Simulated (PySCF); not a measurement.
BSiH4Br: geometry relaxation

- system: BSiH4Br
- method: RKS PBE0-D4/def2-TZVP, density fitting (PySCF 2.14.0)

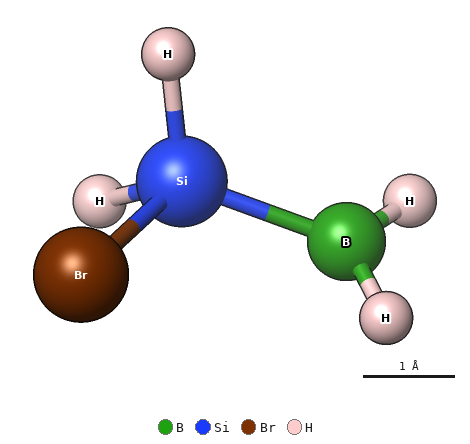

Figure 1. The structure as given in the input (ball-and-stick view, seen at a tilt). Bond lengths as drawn: Br–Si 2.25 Å, B–H 1.17 Å, B–Si 1.95 Å and H–Si 1.47 Å.

**Summary**

```json
{"quantity": "outcome", "value": "converged"}
{"quantity": "total energy", "value": "−78653.4702 eV"}
{"quantity": "largest force (length of the vector) at the end", "value": "0.007 eV/Å"}
{"quantity": "hardware", "value": "2 threads of Arm Neoverse V1, 23 GiB of memory available, shared host"}
{"quantity": "wall time", "value": "62 s (CPU time 2 min)"}
{"quantity": "peak memory", "value": "1.4 GiB"}
```

**The input**
```python
import json, numpy as np
from pyscf import gto, scf, dft, mp, cc
EV, BOHR = 27.211386245988, 0.529177210903
mol = gto.M(atom="""
B -1.024340 0.144750 -0.712010
Si 0.589850 0.117480 0.375700
Br 1.098240 -1.950940 1.088770
H -1.644230 -0.817140 -0.948320
H -1.407300 1.155710 -1.158020
H 0.547550 0.851520 1.644280
H 1.840230 0.498640 -0.290390
""", basis="def2-tzvp", charge=0, spin=0, max_memory=4335, verbose=0)
def mean_field(mol, dm=None):
    mf = dft.RKS(mol, xc="pbe0").density_fit()
    mf.conv_tol = 1e-9; mf.grids.level = 4
    mf.kernel(dm0=dm)
    if not mf.converged: mf = mf.newton().run(mf.mo_coeff, mf.mo_occ)
    assert mf.converged
    return mf
def d4(mol):
    from pyscf.dispersion.dftd4 import DFTD4Dispersion
    real = gto.M(atom=[(mol.atom_pure_symbol(i), mol.atom_coord(i)) for i in range(7)], unit='B', charge=mol.charge, spin=None, basis='def2-svp', verbose=0)
    r = DFTD4Dispersion(real, xc="pbe0", atm=True).get_dispersion(grad=True); return r["energy"], r["gradient"]
def energy_and_gradient(mol, dm=None):
    mf = mean_field(mol, dm); e, g = d4(mol)
    return mf, (mf.e_tot + e) * EV, (mf.nuc_grad_method().kernel()[:7] + g) * EV / BOHR
out = {}
# rational-function steps on a BFGS-updated Hessian; the first Hessian (eV/A^2) comes from GFN2-xTB
H = np.load("h0.npy"); x = mol.atom_coords(unit="A").ravel(); dm = old = None; trust = 0.2; steps = []
for it in range(90):
    mol.set_geom_(x.reshape(-1, 3), unit="A"); mf, e, g = energy_and_gradient(mol, dm); g = g.ravel(); dm = mf.make_rdm1()
    print(f"relax step {it + 1}: E = {e:.6f} eV, largest force component {abs(g).max():.4f} eV/A", flush=True); steps.append([e, x.reshape(-1, 3).tolist(), (-g).reshape(-1, 3).tolist()])
    if abs(g).max() < 0.008: out['converged'] = True; break
    if old is not None:
        s, z = x - old[0], g - old[1]
        if s @ z > 1e-8: H = H + np.outer(z, z) / (s @ z) - np.outer(H @ s, H @ s) / (s @ H @ s)
        trust = max(0.03, trust / 2) if e > old[2] + 1e-4 else min(0.35, trust * 1.3)
    w, V = np.linalg.eigh(H); w = np.maximum(abs(w), 0.08); f = V.T @ g; M = np.diag(np.append(w, 0.0)); M[-1, :-1] = M[:-1, -1] = f
    dx = V @ (-f / (w - np.linalg.eigvalsh(M)[0])); big = np.linalg.norm(dx.reshape(-1, 3), axis=1).max(); dx *= min(1, trust / big)
    old = (x, g, e); x = x + dx
out.update(energy=e, forces=steps[-1][2], positions=steps[-1][1], steps=steps)
out['s2'] = mf.spin_square()[0]; out['nelec'] = mol.nelec
print(f"Total energy {out['energy']:.6f} eV, <S^2> {out['s2']:.4f}")
json.dump(out, open("out.json", "w"), default=float)
```

Command:
```bash
OMP_NUM_THREADS=2 python run.py
```

**What the program printed**
```
relax step 1: E = -78653.347695 eV, largest force component 0.9803 eV/A
relax step 2: E = -78653.465699 eV, largest force component 0.2855 eV/A
relax step 3: E = -78653.469848 eV, largest force component 0.0614 eV/A
relax step 4: E = -78653.470128 eV, largest force component 0.0138 eV/A
relax step 5: E = -78653.470161 eV, largest force component 0.0056 eV/A
```

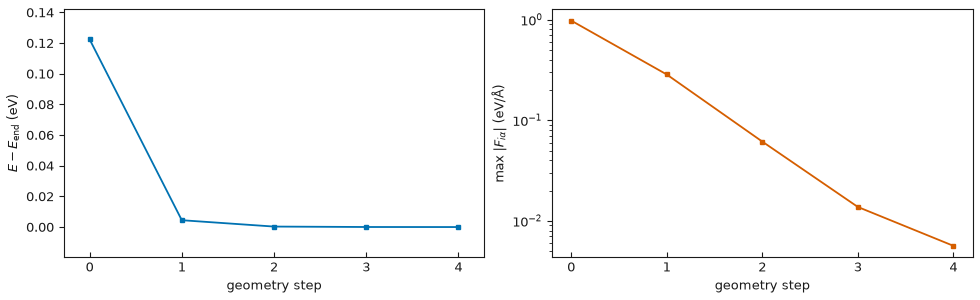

Figure 2. Progress of the relaxation, step by step (the first geometry is step 0 here and step 1 in the log).

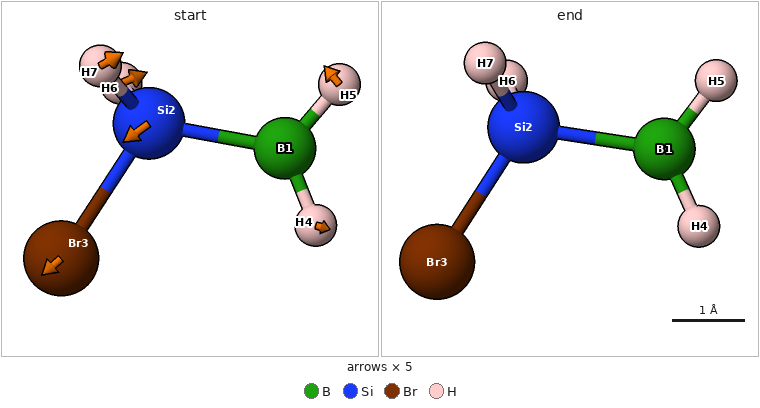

Figure 3. Before (left) and after (right) the relaxation, at one scale (ball-and-stick view, seen on its broad side). The orange arrows give the displacements, magnified 5 times. Over 4 geometry steps the energy falls by 0.122 eV. The largest force component goes from 0.98 to 0.0056 eV/Å. Si2 moves most after the best rigid fit: 0.093 Å. By element the largest moves are Si 0.093 Å, H 0.086 Å, Br 0.075 Å, B 0.013 Å. Among the contacts that change: B1–Si2 1.947 → 2.004 Å, B1–H5 1.169 → 1.197 Å, B1–H4 1.168 → 1.193 Å, Si2–H6 1.466 → 1.488 Å. Among the angles that change: B1–Si2–H6 116.9° → 110.2°, Br3–Si2–H6 101.1° → 107.2°. (Atoms are counted from 1 in the order of the input.)

```
Total energy -78653.470161 eV, <S^2> 0.0000
```

**Trajectory as extended XYZ (Å, eV, eV/Å), 5 frames, from step=1 to step=5**
```
7
Properties=species:S:1:pos:R:3:forces:R:3 step=1 energy=-78653.34770
B    -1.0243    0.1447   -0.7120   -0.2415   0.1471  -0.1831
Si    0.5898    0.1175    0.3757    0.9803  -0.8457   0.7853
Br    1.0982   -1.9509    1.0888   -0.1022  -0.1550  -0.0358
H    -1.6442   -0.8171   -0.9483   -0.2715  -0.5328  -0.0837
H    -1.4073    1.1557   -1.1580   -0.2069   0.5974  -0.2509
H     0.5475    0.8515    1.6443   -0.2799   0.4513   0.1894
H     1.8402    0.4986   -0.2904    0.1219   0.3384  -0.4214
7
Properties=species:S:1:pos:R:3:forces:R:3 step=2 energy=-78653.46570
B    -1.0139    0.1421   -0.7046    0.0349  -0.0970   0.0386
Si    0.6441    0.0432    0.4228   -0.0168   0.2855  -0.0539
Br    1.1169   -2.0201    1.1155    0.0216  -0.0023   0.0153
H    -1.6647   -0.8230   -0.9611   -0.0366  -0.0125  -0.0214
H    -1.3682    1.1981   -1.1371    0.0234   0.0422   0.0084
H     0.4734    0.9132    1.6308    0.0678  -0.1324  -0.1161
H     1.8125    0.5486   -0.3665   -0.0942  -0.0830   0.1289
7
Properties=species:S:1:pos:R:3:forces:R:3 step=3 energy=-78653.46985
B    -1.0168    0.1552   -0.7079   -0.0123   0.0207  -0.0107
Si    0.6392    0.0455    0.4190   -0.0241  -0.0614  -0.0107
Br    1.0953   -2.0313    1.1014    0.0010   0.0187  -0.0029
H    -1.6837   -0.7976   -0.9772    0.0112   0.0228   0.0029
H    -1.3513    1.2259   -1.1293    0.0152  -0.0366   0.0170
H     0.4964    0.8851    1.6369   -0.0067   0.0227   0.0195
H     1.8208    0.5251   -0.3447    0.0154   0.0135  -0.0151
7
Properties=species:S:1:pos:R:3:forces:R:3 step=4 energy=-78653.47013
B    -1.0184    0.1480   -0.7081   -0.0048  -0.0002  -0.0037
Si    0.6370    0.0448    0.4173    0.0106   0.0138   0.0083
Br    1.1119   -2.0210    1.1124    0.0004  -0.0069   0.0014
H    -1.6852   -0.8033   -0.9787    0.0002   0.0047  -0.0006
H    -1.3519    1.2181   -1.1277    0.0051  -0.0062   0.0045
H     0.4897    0.8942    1.6306   -0.0050  -0.0034  -0.0067
H     1.8152    0.5325   -0.3500   -0.0065  -0.0013  -0.0033
7
Properties=species:S:1:pos:R:3:forces:R:3 step=5 energy=-78653.47016
B    -1.0183    0.1484   -0.7078    0.0001  -0.0019   0.0006
Si    0.6371    0.0452    0.4175    0.0041   0.0056  -0.0018
Br    1.1150   -2.0203    1.1126    0.0001  -0.0010   0.0004
H    -1.6871   -0.8009   -0.9798   -0.0004   0.0008  -0.0005
H    -1.3491    1.2196   -1.1260    0.0008   0.0000   0.0007
H     0.4874    0.8948    1.6300    0.0006  -0.0015  -0.0034
H     1.8130    0.5340   -0.3529   -0.0053  -0.0015   0.0039
```
